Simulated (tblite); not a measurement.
# One shape, several levels: CH6B2O (SMILES BBOC)

Aim: a comparison of 3 runs (GFN2-xTB, GFN1-xTB, IPEA1-xTB) of CH6B2O. Input form: a Python script.

The results are computed with tblite 0.8.0.

19 further runs of the same task are left out: 19 set aside as unsound or not needed.

### Step 1. The structure to begin with

CH6B2O has 10 atoms, charge 0, and is taken as a singlet. SMILES: `BBOC`. The B1–H6 distance was set to 2.112 Å, away from the relaxed value. At this shape a bond of the SMILES string is far longer than usual.

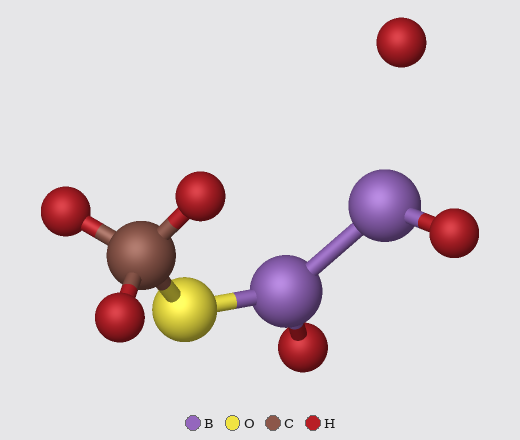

The structure, seen from a chosen angle (boron purple, oxygen yellow, carbon brown, hydrogen red).

### Step 2. Energy and gradient at GFN2-xTB (run 1)

File job.py:

```python
"""GFN2-xTB energy and gradient"""
import json
import numpy as np
from tblite.interface import Calculator

symbols = ["B", "B", "O", "C", "H", "H", "H", "H", "H", "H"]
numbers = np.array([5, 5, 8, 6, 1, 1, 1, 1, 1, 1])
positions = np.array([
    [-0.079164, 1.328595, -0.769297],
    [0.848596, 0.045895, -1.270017],
    [1.569816, -0.821855, -0.554487],
    [1.672546, -0.794985, 0.845213],
    [0.347176, 2.418795, -0.685817],
    [-2.145500, 1.145610, -0.371070],
    [0.924886, -0.189585, -2.430567],
    [1.312376, -1.747065, 1.243513],
    [1.090346, 0.023725, 1.280323],
    [2.724146, -0.677195, 1.119323],
]) / 0.52917721

tb = Calculator("GFN2-xTB", numbers, positions, charge=0, uhf=0)
tb.set("verbosity", 0)
tb.set("accuracy", 0.1)
tb.add("spin-polarization", 1.0)
res = tb.singlepoint()

print(f"total energy: {res.get('energy') * 27.211386:.8f} eV")
eps = np.atleast_2d(res.get("orbital-energies")) * 27.211386
occ = np.atleast_2d(res.get("orbital-occupations"))
filled = occ.sum(axis=0) if eps.shape[0] == 1 else occ[0]
homo = np.nonzero(filled > 0.5)[0].max()
print(f"HOMO {eps[0, homo]:.4f} eV")
if homo + 1 < eps.shape[1]:
    print(f"LUMO {eps[0, homo + 1]:.4f} eV, gap {eps[0, homo + 1] - eps[0, homo]:.4f} eV")
mu = res.get("dipole") * 2.541746
print(f"Dipole moment: {np.linalg.norm(mu):.4f} D, components " + " ".join(f"{c:.4f}" for c in mu))
q = res.get("charges")
g = res.get("gradient")
print("atom     charge      dE/dx        dE/dy        dE/dz   (Eh/bohr)")
for i, s in enumerate(symbols):
    print(f"{s:<2}{i + 1:<3} {q[i]:9.4f} {g[i, 0]:12.7f} {g[i, 1]:12.7f} {g[i, 2]:12.7f}")
print(f"gradient norm {np.linalg.norm(g):.6f} Eh/bohr")
out = {k: np.asarray(res.get(k)).tolist() for k in ("energy", "gradient", "charges", "dipole", "orbital-energies", "orbital-occupations")}
out.update(symbols=symbols, positions=(positions * 0.529177210903).tolist())
json.dump(out, open("results.json", "w"))
```

The run is started by

```console
$ python job.py
```

The log of the run:

```text
total energy: -316.58771268 eV
HOMO -10.1852 eV
LUMO -7.6499 eV, gap 2.5353 eV
Dipole moment: 2.2402 D, components 1.8518 0.0728 1.2586
atom     charge      dE/dx        dE/dy        dE/dz   (Eh/bohr)
B 1      0.2073    0.0377983    0.0051186   -0.0064881
B 2      0.2419    0.0094609    0.0035681   -0.0024462
O 3     -0.2805    0.0002375   -0.0042415    0.0006990
C 4      0.0246    0.0003588    0.0005654   -0.0008633
H 5     -0.0724    0.0092986    0.0017825   -0.0014247
H 6     -0.1987   -0.0570964   -0.0052085    0.0107191
H 7     -0.0707   -0.0002654   -0.0018729   -0.0006306
H 8      0.0579   -0.0000642   -0.0001636    0.0001364
H 9      0.0350    0.0003657    0.0003057    0.0001171
H 10     0.0555   -0.0000937    0.0001462    0.0001813
gradient norm 0.071575 Eh/bohr
```

Run time: 0.23 s. Hardware: 1 thread of Intel Xeon at 2.70GHz, shared host.

### Step 3. Energy and forces at GFN1-xTB (run 2)

File xtb_job.py:

```python
import json
import numpy as np
from tblite.interface import Calculator

symbols = ["B", "B", "O", "C", "H", "H", "H", "H", "H", "H"]
numbers = np.array([5, 5, 8, 6, 1, 1, 1, 1, 1, 1])
positions = np.array([  # bohr
    [-0.149598, 2.510681, -1.453761],
    [1.603614, 0.086729, -2.399984],
    [2.966522, -1.553081, -1.047829],
    [3.160654, -1.502304, 1.597221],
    [0.656068, 4.570860, -1.296006],
    [-4.054407, 2.164889, -0.701221],
    [1.747781, -0.358264, -4.593106],
    [2.480031, -3.301474, 2.349899],
    [2.060455, 0.044834, 2.419460],
    [5.147890, -1.279713, 2.115214],
])

xtb = Calculator("GFN1-xTB", numbers, positions, charge=0, uhf=0)
xtb.set("verbosity", 0)
xtb.set("accuracy", 0.1)
result = xtb.singlepoint()

print(f"Energy: {result.get('energy'):.8f} Eh")
eps = np.atleast_2d(result.get("orbital-energies")) * 27.211386
occ = np.atleast_2d(result.get("orbital-occupations"))
filled = occ.sum(axis=0) if eps.shape[0] == 1 else occ[0]
homo = np.nonzero(filled > 0.5)[0].max()
print(f"HOMO {eps[0, homo]:.4f} eV")
if homo + 1 < eps.shape[1]:
    print(f"LUMO {eps[0, homo + 1]:.4f} eV, gap {eps[0, homo + 1] - eps[0, homo]:.4f} eV")
mu = result.get("dipole") * 2.541746
print(f"dipole: {np.linalg.norm(mu):.4f} D, components " + " ".join(f"{c:.4f}" for c in mu))
q = result.get("charges")
g = result.get("gradient")
print("atom     charge      dE/dx        dE/dy        dE/dz   (Eh/bohr)")
for i, s in enumerate(symbols):
    print(f"{s:<2}{i + 1:<3} {q[i]:9.4f} {g[i, 0]:12.7f} {g[i, 1]:12.7f} {g[i, 2]:12.7f}")
print(f"gradient norm {np.linalg.norm(g):.6f} Eh/bohr")
out = {k: np.asarray(result.get(k)).tolist() for k in ("energy", "gradient", "charges", "dipole", "orbital-energies", "orbital-occupations")}
out.update(symbols=symbols, positions=(positions * 0.529177210903).tolist())
json.dump(out, open("results.json", "w"))
```

The run is started by

```console
$ python xtb_job.py
```

The log of the run:

```text
Energy: -12.73883502 Eh
HOMO -10.9141 eV
LUMO -8.0369 eV, gap 2.8772 eV
dipole: 2.1894 D, components 1.4593 0.2859 1.6070
atom     charge      dE/dx        dE/dy        dE/dz   (Eh/bohr)
B 1      0.1348    0.0378237    0.0220463   -0.0079933
B 2      0.3091    0.0173669   -0.0095345    0.0040373
O 3     -0.4235   -0.0032875    0.0017100   -0.0048814
C 4      0.1709   -0.0022560    0.0032368   -0.0059281
H 5     -0.0638    0.0064675   -0.0082354   -0.0007380
H 6     -0.1448   -0.0584695   -0.0056335    0.0117633
H 7     -0.0706    0.0018617   -0.0030645    0.0060551
H 8      0.0349    0.0005657    0.0008664   -0.0011589
H 9      0.0198    0.0009778   -0.0009775   -0.0002207
H 10     0.0330   -0.0010504   -0.0004142   -0.0009352
gradient norm 0.078947 Eh/bohr
```

Wall time 0.14 s (1 thread of Intel Xeon at 2.70GHz, shared host).

### Step 4. Energy and forces at IPEA1-xTB (run 3)

File job.py:

```python
import json
import numpy as np
from tblite.interface import Calculator

symbols = ["B", "B", "O", "C", "H", "H", "H", "H", "H", "H"]
numbers = np.array([5, 5, 8, 6, 1, 1, 1, 1, 1, 1])
positions = np.array([  # bohr
    [-0.149598, 2.510681, -1.453761],
    [1.603614, 0.086729, -2.399984],
    [2.966522, -1.553081, -1.047829],
    [3.160654, -1.502304, 1.597221],
    [0.656068, 4.570860, -1.296006],
    [-4.054407, 2.164889, -0.701221],
    [1.747781, -0.358264, -4.593106],
    [2.480031, -3.301474, 2.349899],
    [2.060455, 0.044834, 2.419460],
    [5.147890, -1.279713, 2.115214],
])

calculator = Calculator("IPEA1-xTB", numbers, positions, charge=0, uhf=0)
calculator.set("accuracy", 0.1)
calculator.add("spin-polarization", 1.0)
wfn = calculator.singlepoint()

print(f"total energy: {wfn.get('energy') * 27.211386:.8f} eV")
eps = np.atleast_2d(wfn.get("orbital-energies")) * 27.211386
occ = np.atleast_2d(wfn.get("orbital-occupations"))
filled = occ.sum(axis=0) if eps.shape[0] == 1 else occ[0]
homo = np.nonzero(filled > 0.5)[0].max()
print(f"HOMO {eps[0, homo]:.4f} eV")
if homo + 1 < eps.shape[1]:
    print(f"LUMO {eps[0, homo + 1]:.4f} eV, gap {eps[0, homo + 1] - eps[0, homo]:.4f} eV")
mu = wfn.get("dipole") * 2.541746
print(f"dipole: {np.linalg.norm(mu):.4f} D, components " + " ".join(f"{c:.4f}" for c in mu))
q = wfn.get("charges")
g = wfn.get("gradient")
print("atom     charge      dE/dx        dE/dy        dE/dz   (Eh/bohr)")
for i, s in enumerate(symbols):
    print(f"{s:<2}{i + 1:<3} {q[i]:9.4f} {g[i, 0]:12.7f} {g[i, 1]:12.7f} {g[i, 2]:12.7f}")
print(f"gradient norm {np.linalg.norm(g):.6f} Eh/bohr")
out = {k: np.asarray(wfn.get(k)).tolist() for k in ("energy", "gradient", "charges", "dipole", "orbital-energies", "orbital-occupations")}
out.update(symbols=symbols, positions=(positions * 0.529177210903).tolist())
json.dump(out, open("results.json", "w"))
```

The run is started by

```console
$ python job.py
```

The log of the run:

```text
------------------------------------------------------------
  cycle        total energy    energy error   density error
------------------------------------------------------------
      1     -13.47705486642  -1.3649961E+01   3.3140916E-01
      2     -13.55033699614  -7.3282130E-02   2.2606850E-01
      3     -13.53522686801   1.5110128E-02   9.6354672E-02
      4     -13.58027212113  -4.5045253E-02   3.4778535E-03
      5     -13.58035022369  -7.8102554E-05   1.5727926E-03
      6     -13.58035849776  -8.2740706E-06   7.6771550E-04
      7     -13.58035975689  -1.2591341E-06   2.4406234E-04
      8     -13.58035984781  -9.0921018E-08   1.0037082E-04
      9     -13.58035987819  -3.0374137E-08   3.4240760E-05
     10     -13.58035988166  -3.4692036E-09   2.5131788E-06
     11     -13.58035988169  -3.3672620E-11   5.4444050E-07
------------------------------------------------------------

 total:                                   0.007 sec
total energy: -369.54041476 eV
HOMO -12.3478 eV
LUMO -8.6112 eV, gap 3.7366 eV
dipole: 2.7766 D, components 1.7854 -0.3981 2.0889
atom     charge      dE/dx        dE/dy        dE/dz   (Eh/bohr)
B 1     -0.0067    0.0781630    0.0090113   -0.0210280
B 2     -0.0199    0.0051326    0.0183995   -0.0010242
O 3     -0.1799    0.0006851   -0.0078151    0.0034964
C 4      0.0426   -0.0038225    0.0058343   -0.0107763
H 5     -0.0127    0.0092715   -0.0132540   -0.0017093
H 6     -0.0324   -0.0912832   -0.0091507    0.0183827
H 7      0.0167   -0.0006436   -0.0008462    0.0112922
H 8      0.0665    0.0010573   -0.0005705    0.0005186
H 9      0.0585    0.0007406   -0.0004407   -0.0001241
H 10     0.0670    0.0006993   -0.0011679    0.0009720
gradient norm 0.128024 Eh/bohr
```

Run time: 0.17 s. Hardware: 1 thread of Intel Xeon at 2.70GHz, shared host.

### Step 5. All runs side by side

| run | level | spin polarization | energy (Eh) | dipole moment (D) | HOMO energy (eV) | LUMO energy (eV) | wall time |
| --- | --- | --- | --- | --- | --- | --- | --- |
| 1 | GFN2-xTB | 1 | -11.634384 | 2.24 | -10.19 | -7.65 | 0.23 s |
| 2 | GFN1-xTB | – | -12.738835 | 2.19 | -10.91 | -8.04 | 0.14 s |
| 3 | IPEA1-xTB | 1 | -13.580360 | 2.78 | -12.35 | -8.61 | 0.17 s |

### Step 6. Outcome

```
                       quantity         value
            run 3: total energy  -13.58036 Eh
           run 3: dipole moment        2.78 D
             run 3: HOMO energy     -12.35 eV
             run 3: LUMO energy      -8.61 eV
           run 3: HOMO–LUMO gap       3.74 eV
run 3: largest force on an atom    4.811 eV/Å
```

**Reading.** The dipole moment (its size) runs from 2.19 D (GFN1-xTB) to 2.78 D (IPEA1-xTB). The HOMO–LUMO gap runs from 2.54 eV (GFN2-xTB) to 3.74 eV (IPEA1-xTB). Force-field and semi-empirical energies have zeros of their own, so their totals don't compare. All runs together took 0.54 s, the longest 0.23 s.
